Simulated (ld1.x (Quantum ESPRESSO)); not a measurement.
# Pseudopotential generation, with input and output: Sn

Tin (Sn, Z = 50), core [Kr] 4d10, reference valence 5s1.75 5p2.25, valence charge 4. Computed at this level: ultrasoft potential, PBEsol, scalar-relativistic, made with ld1.x (Quantum ESPRESSO) 7.5.

### The input
```
 &input
   title='Sn', zed=50., rel=1, dft='PBESOL', iswitch=3,
   config='[Kr] 4d10 5s1.75 5p2.25',
   nld=2, rlderiv=3.00, eminld=-3.0, emaxld=5.0, deld=0.02
 /
 &inputp
   pseudotype=3, tm=.true., lloc=-1, rcloc=2.75,
   nlcc=.true., new_core_ps=.true., rcore=1.64,
   which_augfun='PSQ', rmatch_augfun_nc=.true.,
   file_pseudopw='Sn.UPF', file_wfcaegen='ae.wfc', file_wfcncgen='nc.wfc', file_beta='beta', file_chi='chi', file_wfcusgen='us.wfc'
 /
4
5S  1  0   1.75   0.00  2.05  2.45  0.0
5S  1  0   0.00   0.20  2.05  2.45  0.0
5P  2  1   2.25   0.00  2.00  2.75  0.0
5P  2  1   0.00   3.30  2.00  2.75  0.0
 &test
   configts(1)='5s1.75 5p2.25'
 /
```

### Input of the test run
```
 &input
   title='Sn', zed=50., rel=1, dft='PBESOL', iswitch=2,
   config='[Kr] 4d10 5s1.75 5p2.25'
 /
 &test
   file_pseudo='Sn.UPF', nconf=8,
   configts(1)='5s1.75 5p2.25',
   configts(2)='5s2 5p2',
   configts(3)='5s2 5p1',
   configts(4)='5s2 5p0',
   configts(5)='5s2 5p1.5',
   configts(6)='5s0 5p4',
   configts(7)='5s1 5p0',
   configts(8)='5s1 5p2'
 /
```

Hardware: 1 CPU thread, shared host.

Command:
```bash
ld1.x < Sn.in > Sn.out
```

### Log
```
     Program LD1 v.7.5
     --------------------------- All-electron run ----------------------------

     Sn
     scalar relativistic calculation

     atomic number is 50.00
     dft =PBESOL   lsd =0 sic =0 latt =0  beta=0.20 tr2=1.0E-14
     Exchange-correlation= PBESOL
                           (   1   4  10   8   0   0   0)
     mesh =1243 r(mesh) = 100.78374 a.u. xmin = -7.00 dx = 0.01250
     1 Ry =  13.60569312 eV, c = 137.03599908

     n l     nl                  e(Ry)          e(Ha)          e(eV)
     1 0     1S 1( 2.00)     -2131.4163     -1065.7082    -28999.3965
     2 0     2S 1( 2.00)      -321.8101      -160.9050     -4378.4489
     2 1     2P 1( 6.00)      -288.9411      -144.4705     -3931.2439
     3 0     3S 1( 2.00)       -62.1058       -31.0529      -844.9920
     3 1     3P 1( 6.00)       -51.3665       -25.6833      -698.8774
     4 0     4S 1( 2.00)        -9.8593        -4.9296      -134.1424
     4 1     4P 1( 6.00)        -6.6120        -3.3060       -89.9608
     3 2     3D 1(10.00)       -34.8225       -17.4113      -473.7844
     4 2     4D 1(10.00)        -1.9237        -0.9619       -26.1734
     5 0     5S 1( 1.75)        -0.7954        -0.3977       -10.8213
     5 1     5P 1( 2.25)        -0.2846        -0.1423        -3.8723

     final scf error:  6.6E-15 reached in  30 iterations

     Etot =  -12348.781493 Ry,   -6174.390746 Ha, -168013.731434 eV

     Ekin =   12892.284416 Ry,    6446.142208 Ha,  175408.465416 eV
     Encl =  -29866.455547 Ry,  -14933.227773 Ha, -406353.828844 eV
     Eh   =    4949.333770 Ry,    2474.666885 Ha,   67339.116438 eV
     Exc  =    -323.944132 Ry,    -161.972066 Ha,   -4407.484445 eV

     normalization and overlap integrals

     s(1S/1S) =  1.000000  <r> =   0.0291  <r2> =    0.0011  r(max) =   0.0188
     s(2S/2S) =  1.000000  <r> =   0.1256  <r2> =    0.0186  r(max) =   0.1068
     s(2P/2P) =  1.000000  <r> =   0.1096  <r2> =    0.0147  r(max) =   0.0853
     s(3S/3S) =  1.000000  <r> =   0.3396  <r2> =    0.1318  r(max) =   0.3090
     s(3P/3P) =  1.000000  <r> =   0.3379  <r2> =    0.1325  r(max) =   0.3013
     s(4S/4S) =  1.000000  <r> =   0.8185  <r2> =    0.7583  r(max) =   0.7412
     s(4P/4P) =  1.000000  <r> =   0.8859  <r2> =    0.8972  r(max) =   0.7890
     s(3D/3D) =  1.000000  <r> =   0.3147  <r2> =    0.1176  r(max) =   0.2498
     s(4D/4D) =  1.000000  <r> =   1.0990  <r2> =    1.4380  r(max) =   0.8829
     s(5S/5S) =  1.000000  <r> =   2.3840  <r2> =    6.4942  r(max) =   2.0147
     s(5P/5P) =  1.000000  <r> =   3.1999  <r2> =   11.9802  r(max) =   2.5548

     ------------------------ End of All-electron run ------------------------

     --------------------- Generating US pseudopotential ---------------------

      Generating local potential from pseudized AE potential:
      Matching radius rcloc =   2.7500

      Local pseudo, rcloc= 2.754 Estimated cut-off energy=     3.24 Ry

      Computing core charge for nlcc:

       r > 1.65 : true rho core
      Core charge pseudized with two Bessel functions
      Integrated core pseudo-charge :  15.08
      Wfc-us  5S rcutus= 2.430  Estimated cut-off energy=     8.05 Ry
      Wfc-us  5S rcutus= 2.430  Estimated cut-off energy=    10.54 Ry
      Wfc-us  5P rcutus= 2.754  Estimated cut-off energy=    10.01 Ry
      Wfc-us  5P rcutus= 2.754  Estimated cut-off energy=    20.88 Ry

     Q pseudized with Bessel functions
     Expected ecutrho=      73.1215 due to l1=  1   l2=  1

     ------------------- End of pseudopotential generation -------------------

     --------------------------- All-electron run ----------------------------

     Sn
     scalar relativistic calculation

     atomic number is 50.00
     dft =PBESOL   lsd =0 sic =0 latt =0  beta=0.20 tr2=1.0E-14
     Exchange-correlation= PBESOL
                           (   1   4  10   8   0   0   0)
     mesh =1243 r(mesh) = 100.78374 a.u. xmin = -7.00 dx = 0.01250
     1 Ry =  13.60569312 eV, c = 137.03599908

     n l     nl                  e(Ry)          e(Ha)          e(eV)
     1 0     1S 1( 2.00)     -2131.4163     -1065.7082    -28999.3965
     2 0     2S 1( 2.00)      -321.8101      -160.9050     -4378.4489
     2 1     2P 1( 6.00)      -288.9411      -144.4705     -3931.2439
     3 0     3S 1( 2.00)       -62.1058       -31.0529      -844.9920
     3 1     3P 1( 6.00)       -51.3665       -25.6833      -698.8774
     4 0     4S 1( 2.00)        -9.8593        -4.9296      -134.1424
     4 1     4P 1( 6.00)        -6.6120        -3.3060       -89.9608
     3 2     3D 1(10.00)       -34.8225       -17.4113      -473.7844
     4 2     4D 1(10.00)        -1.9237        -0.9619       -26.1734
     5 0     5S 1( 1.75)        -0.7954        -0.3977       -10.8213
     5 1     5P 1( 2.25)        -0.2846        -0.1423        -3.8723

     final scf error:  6.6E-15 reached in  30 iterations

     Etot =  -12348.781493 Ry,   -6174.390746 Ha, -168013.731434 eV

     Ekin =   12892.284416 Ry,    6446.142208 Ha,  175408.465416 eV
     Encl =  -29866.455547 Ry,  -14933.227773 Ha, -406353.828844 eV
     Eh   =    4949.333770 Ry,    2474.666885 Ha,   67339.116438 eV
     Exc  =    -323.944132 Ry,    -161.972066 Ha,   -4407.484445 eV

     normalization and overlap integrals

     s(1S/1S) =  1.000000  <r> =   0.0291  <r2> =    0.0011  r(max) =   0.0188
     s(2S/2S) =  1.000000  <r> =   0.1256  <r2> =    0.0186  r(max) =   0.1068
     s(2P/2P) =  1.000000  <r> =   0.1096  <r2> =    0.0147  r(max) =   0.0853
     s(3S/3S) =  1.000000  <r> =   0.3396  <r2> =    0.1318  r(max) =   0.3090
     s(3P/3P) =  1.000000  <r> =   0.3379  <r2> =    0.1325  r(max) =   0.3013
     s(4S/4S) =  1.000000  <r> =   0.8185  <r2> =    0.7583  r(max) =   0.7412
     s(4P/4P) =  1.000000  <r> =   0.8859  <r2> =    0.8972  r(max) =   0.7890
     s(3D/3D) =  1.000000  <r> =   0.3147  <r2> =    0.1176  r(max) =   0.2498
     s(4D/4D) =  1.000000  <r> =   1.0990  <r2> =    1.4380  r(max) =   0.8829
     s(5S/5S) =  1.000000  <r> =   2.3840  <r2> =    6.4942  r(max) =   2.0147
     s(5P/5P) =  1.000000  <r> =   3.1999  <r2> =   11.9802  r(max) =   2.5548

     ------------------------ End of All-electron run ------------------------

     Computing logarithmic derivative in   2.98693
     Computing logarithmic derivative in   2.98693
     Computing the partial wave expansion
     R is outside the sphere for l=    0 j= 0.00
     R is outside the sphere for l=    0 j= 0.00
     R is outside the sphere for l=    1 j= 0.00
     R is outside the sphere for l=    1 j= 0.00

     ---------------------- Testing the pseudopotential ----------------------

     Sn
     scalar relativistic calculation

     atomic number is 50.00   valence charge is  4.00
     dft =PBESOL   lsd =0 sic =0 latt =0  beta=0.20 tr2=1.0E-14
     mesh =1243 r(mesh) = 100.78374 xmin = -7.00 dx = 0.01250

     n l     nl             e AE (Ry)        e PS (Ry)    De AE-PS (Ry)
     1 0     5S   1( 1.75)       -0.79535       -0.79536        0.00000
     2 1     5P   1( 2.25)       -0.28461       -0.28461        0.00000

     eps = 2.1E-16  iter =  3

     Etot =  -12348.781493 Ry,   -6174.390746 Ha, -168013.731434 eV
     Etotps =   -31.663518 Ry,     -15.831759 Ha,    -430.804106 eV

     Ekin =       2.509622 Ry,       1.254811 Ha,      34.145150 eV
     Encl =     -12.407711 Ry,      -6.203855 Ha,    -168.815508 eV
     Ehrt =       5.106963 Ry,       2.553481 Ha,      69.483768 eV
     Ecxc =     -27.366859 Ry,     -13.683430 Ha,    -372.345088 eV
     (Ecc =     -24.882683 Ry,     -12.441341 Ha,    -338.546145 eV)
     Epseu=       0.494467 Ry,       0.247234 Ha,       6.727572 eV

     ---------------------- End of pseudopotential test ----------------------
```

### Output of the test run (extracts)
```
     ---------------------- Testing the pseudopotential ----------------------

     Sn
     scalar relativistic calculation

     atomic number is 50.00   valence charge is  4.00
     dft =PBESOL   lsd =0 sic =0 latt =0  beta=0.20 tr2=1.0E-14
     mesh =1243 r(mesh) = 100.78374 xmin = -7.00 dx = 0.01250

     n l     nl             e AE (Ry)        e PS (Ry)    De AE-PS (Ry)
     1 0     5S   1( 1.75)       -0.79535       -0.79536        0.00000
     2 1     5P   1( 2.25)       -0.28461       -0.28461        0.00000

     eps = 2.1E-16  iter =  3

     Etot =  -12348.781493 Ry,   -6174.390747 Ha, -168013.731439 eV
     Etotps =   -31.663518 Ry,     -15.831759 Ha,    -430.804106 eV

     Ekin =       2.509622 Ry,       1.254811 Ha,      34.145150 eV
     Encl =     -12.407711 Ry,      -6.203855 Ha,    -168.815508 eV
     Ehrt =       5.106963 Ry,       2.553481 Ha,      69.483768 eV
     Ecxc =     -27.366859 Ry,     -13.683430 Ha,    -372.345088 eV
     (Ecc =     -24.882683 Ry,     -12.441341 Ha,    -338.546145 eV)
     Epseu=       0.494467 Ry,       0.247234 Ha,       6.727572 eV

     ---------------------- End of pseudopotential test ----------------------

     ---------------------- Testing the pseudopotential ----------------------

     Sn
     scalar relativistic calculation

     atomic number is 50.00   valence charge is  4.00
     dft =PBESOL   lsd =0 sic =0 latt =0  beta=0.20 tr2=1.0E-14
     mesh =1243 r(mesh) = 100.78374 xmin = -7.00 dx = 0.01250

     n l     nl             e AE (Ry)        e PS (Ry)    De AE-PS (Ry)
     1 0     5S   1( 2.00)       -0.77871       -0.77803       -0.00068
     2 1     5P   1( 2.00)       -0.27257       -0.27242       -0.00015

     eps = 9.9E-15  iter =  9

     Etot =  -12348.908598 Ry,   -6174.454299 Ha, -168015.460794 eV
     Etotps =   -31.790566 Ry,     -15.895283 Ha,    -432.532681 eV
     dEtot_ae =      -0.127105 Ry
     dEtot_ps =      -0.127048 Ry,   Delta E=      -0.000057 Ry

     Ekin =       2.440473 Ry,       1.220237 Ha,      33.204328 eV
     Encl =     -12.519743 Ry,      -6.259872 Ha,    -170.339783 eV
     Ehrt =       5.165294 Ry,       2.582647 Ha,      70.277398 eV
     Ecxc =     -27.404280 Ry,     -13.702140 Ha,    -372.854229 eV
     (Ecc =     -24.882683 Ry,     -12.441341 Ha,    -338.546145 eV)
     Epseu=       0.527691 Ry,       0.263846 Ha,       7.179605 eV

     ---------------------- End of pseudopotential test ----------------------

     ---------------------- Testing the pseudopotential ----------------------

     Sn
     scalar relativistic calculation

     atomic number is 50.00   valence charge is  4.00
     dft =PBESOL   lsd =0 sic =0 latt =0  beta=0.20 tr2=1.0E-14
     mesh =1243 r(mesh) = 100.78374 xmin = -7.00 dx = 0.01250

     n l     nl             e AE (Ry)        e PS (Ry)    De AE-PS (Ry)
     1 0     5S   1( 2.00)       -1.31446       -1.31625        0.00179
     2 1     5P   1( 1.00)       -0.75583       -0.75707        0.00124

     eps = 3.7E-16  iter = 10

     Etot =  -12348.401615 Ry,   -6174.200807 Ha, -168008.562931 eV
     Etotps =   -31.283183 Ry,     -15.641591 Ha,    -425.629382 eV
     dEtot_ae =       0.379878 Ry
     dEtot_ps =       0.380335 Ry,   Delta E=      -0.000457 Ry

     Ekin =       2.067387 Ry,       1.033693 Ha,      28.128227 eV
     Encl =     -10.143889 Ry,      -5.071945 Ha,    -138.014644 eV
     Ehrt =       3.252688 Ry,       1.626344 Ha,      44.255070 eV
     Ecxc =     -26.982127 Ry,     -13.491064 Ha,    -367.110540 eV
     (Ecc =     -24.882683 Ry,     -12.441341 Ha,    -338.546145 eV)
     Epseu=       0.522759 Ry,       0.261380 Ha,       7.112505 eV

     ---------------------- End of pseudopotential test ----------------------

     ---------------------- Testing the pseudopotential ----------------------

     Sn
     scalar relativistic calculation

     atomic number is 50.00   valence charge is  4.00
     dft =PBESOL   lsd =0 sic =0 latt =0  beta=0.20 tr2=1.0E-14
     mesh =1243 r(mesh) = 100.78374 xmin = -7.00 dx = 0.01250

     n l     nl             e AE (Ry)        e PS (Ry)    De AE-PS (Ry)
     1 0     5S   1( 2.00)       -1.92269       -1.93364        0.01094  !
     2 1     5P   1( 0.00)       -1.30750       -1.31657        0.00908  !

     eps = 2.4E-15  iter =  9

     Etot =  -12347.374720 Ry,   -6173.687360 Ha, -167994.591314 eV
     Etotps =   -30.251791 Ry,     -15.125895 Ha,    -411.596582 eV
     dEtot_ae =       1.406773 Ry
     dEtot_ps =       1.411727 Ry,   Delta E=      -0.004954 Ry

     Ekin =       1.408200 Ry,       0.704100 Ha,      19.159540 eV
     Encl =      -7.317797 Ry,      -3.658899 Ha,     -99.563707 eV
     Ehrt =       1.627918 Ry,       0.813959 Ha,      22.148954 eV
     Ecxc =     -26.447690 Ry,     -13.223845 Ha,    -359.839156 eV
     (Ecc =     -24.882683 Ry,     -12.441341 Ha,    -338.546145 eV)
     Epseu=       0.477578 Ry,       0.238789 Ha,       6.497786 eV

     ---------------------- End of pseudopotential test ----------------------

     ---------------------- Testing the pseudopotential ----------------------

     Sn
     scalar relativistic calculation

     atomic number is 50.00   valence charge is  4.00
     dft =PBESOL   lsd =0 sic =0 latt =0  beta=0.20 tr2=1.0E-14
     mesh =1243 r(mesh) = 100.78374 xmin = -7.00 dx = 0.01250

     n l     nl             e AE (Ry)        e PS (Ry)    De AE-PS (Ry)
     1 0     5S   1( 2.00)       -1.03521       -1.03526        0.00005
     2 1     5P   1( 1.50)       -0.50357       -0.50372        0.00016

     eps = 1.1E-15  iter =  9

     Etot =  -12348.715617 Ry,   -6174.357808 Ha, -168012.835147 eV
     Etotps =   -31.597560 Ry,     -15.798780 Ha,    -429.906702 eV
     dEtot_ae =       0.065876 Ry
     dEtot_ps =       0.065958 Ry,   Delta E=      -0.000082 Ry

     Ekin =       2.288557 Ry,       1.144278 Ha,      31.137399 eV
     Encl =     -11.396750 Ry,      -5.698375 Ha,    -155.060678 eV
     Ehrt =       4.190353 Ry,       2.095177 Ha,      57.012659 eV
     Ecxc =     -27.208246 Ry,     -13.604123 Ha,    -370.187051 eV
     (Ecc =     -24.882683 Ry,     -12.441341 Ha,    -338.546145 eV)
     Epseu=       0.528526 Ry,       0.264263 Ha,       7.190969 eV

     ---------------------- End of pseudopotential test ----------------------

     ---------------------- Testing the pseudopotential ----------------------

     Sn
     scalar relativistic calculation

     atomic number is 50.00   valence charge is  4.00
     dft =PBESOL   lsd =0 sic =0 latt =0  beta=0.20 tr2=1.0E-14
     mesh =1243 r(mesh) = 100.78374 xmin = -7.00 dx = 0.01250

     n l     nl             e AE (Ry)        e PS (Ry)    De AE-PS (Ry)
     1 0     5S   1( 0.00)       -0.90030       -0.90575        0.00544  !
     2 1     5P   1( 4.00)       -0.36025       -0.36172        0.00146

     eps = 5.3E-15  iter = 10

     Etot =  -12347.861455 Ry,   -6173.930728 Ha, -168001.213682 eV
     Etotps =   -30.740013 Ry,     -15.370006 Ha,    -418.239178 eV
     dEtot_ae =       0.920038 Ry
     dEtot_ps =       0.923505 Ry,   Delta E=      -0.003467 Ry

     Ekin =       3.038881 Ry,       1.519441 Ha,      41.346083 eV
     Encl =     -11.683771 Ry,      -5.841885 Ha,    -158.965801 eV
     Ehrt =       4.780839 Ry,       2.390420 Ha,      65.046633 eV
     Ecxc =     -27.141578 Ry,     -13.570789 Ha,    -369.279980 eV
     (Ecc =     -24.882683 Ry,     -12.441341 Ha,    -338.546145 eV)
     Epseu=       0.265616 Ry,       0.132808 Ha,       3.613887 eV

     ---------------------- End of pseudopotential test ----------------------
```

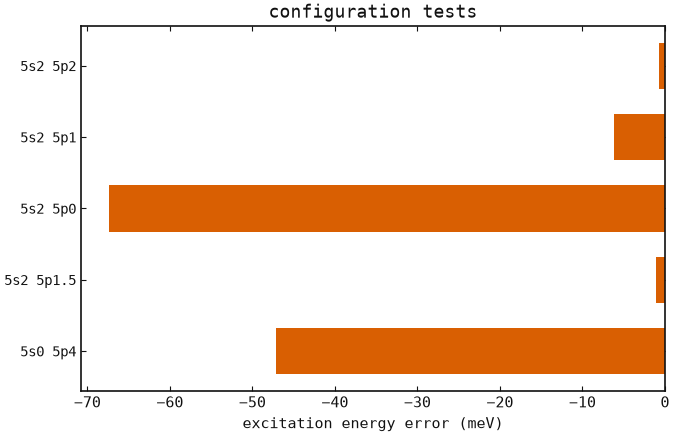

Fig. 1: Errors, all-electron minus pseudo, of the energies of valence configurations relative to the unpolarised reference 5s1.75 5p2.25. Not all tests gave a result: test run stopped at test 6 of 7 (negative rho).

- Worst configuration: 5s2 5p0 (charge +2): the error is -67 meV on an all-electron energy of +19.14 eV relative to the reference, or 0.35 %.

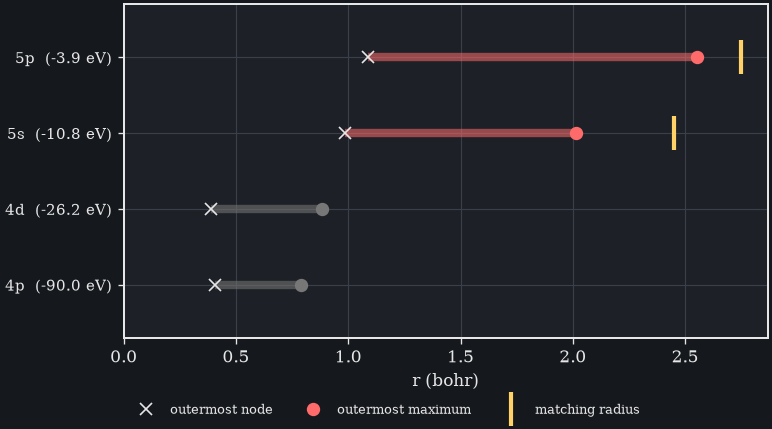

Fig. 2: Outer shells of the all-electron reference atom: each bar runs from the outermost node (or the nucleus) to the outermost maximum of u(r); the tick is the radius chosen for the pseudo-wave. Shells without a tick have no pseudo-wave of their own. Levels, nodes and maxima are from ld1.x, scalar-relativistic.

- Radii against the shells: 5s: 2.45 bohr, outside the maximum; 5p: 2.75 bohr, outside the maximum.

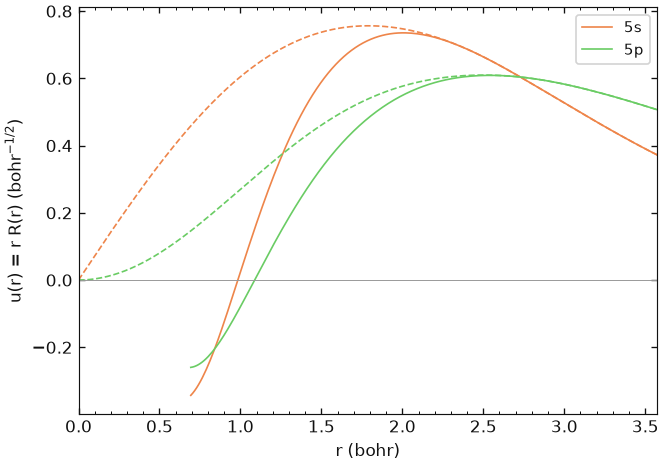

Fig. 3: Pseudo-waves (dashed) against the all-electron radial functions (solid). The innermost oscillations of some all-electron curves aren't drawn. Reference configuration 5s1.75 5p2.25.

- Matching radii: 5s at 2.45 bohr; 5p at 2.75 bohr. The curves merge smoothly, so the plot gives these only roughly.
- Nodes of the pseudo-waves: 5s has no node; 5p has no node.

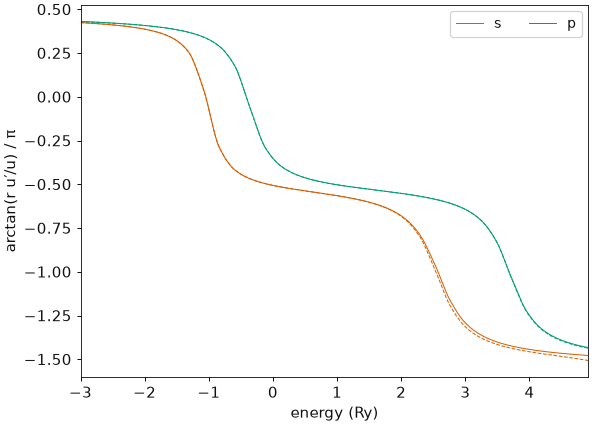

Fig. 4: Unwrapped phase arctan(r u′/u) in units of π against energy, all-electron (solid) and pseudo (dashed); the pseudo phase is matched to the all-electron one at the reference energy. Here u = r R(r).

- First channel to depart above its reference energy: the s channel: its phase error passes 0.05 rad 3.2 Ry above its reference energy, while p stays within 0.05 rad to the top of the range.
- Poles, where the radial function vanishes at the test radius: s: all-electron at -0.1 Ry, pseudo at -0.1 and 4.8 Ry; p: all-electron at 1.0 Ry, pseudo at 0.9 Ry.
- Ghost states: the plot shows none: the two phases stay within 0.10 rad of each other in all channels drawn. The separate test gives: no ghost state below the valence levels in the s, p, d, f channels.

### Key numbers

- outcome: generated
- cutoffs needed: 6 Ry or less and 10 Ry (the cutoffs, on a coarse ladder, from which the occupation-weighted sum of valence levels, in a spherical-Bessel basis at the reference potential, stays within 10 and 1 mRy of its value at 400 Ry); ghost states and empty shells don't enter this sum
- ghost test: no ghost state below the valence levels in the s, p, d, f channels (spherical-Bessel basis up to 400 Ry, 20 bohr box)
- configuration tests: test run stopped at test 6 of 7 (negative rho)
- lowest eigenvalue of the overlap operator S in a Bessel basis (separate test): 0.35 (s channel)
- density cutoff estimated by the generator: 73 Ry
- largest excitation error among the tests solved: -67 meV (all-electron minus pseudo) for 5s2 5p0
- range over which the phases arctan(r u′/u) at the test radius agree within 0.05 rad (a looser test near the poles than one of phase shifts): s: up to about 2.4 Ry; p: over the whole range computed
- wall time: 1.3 s
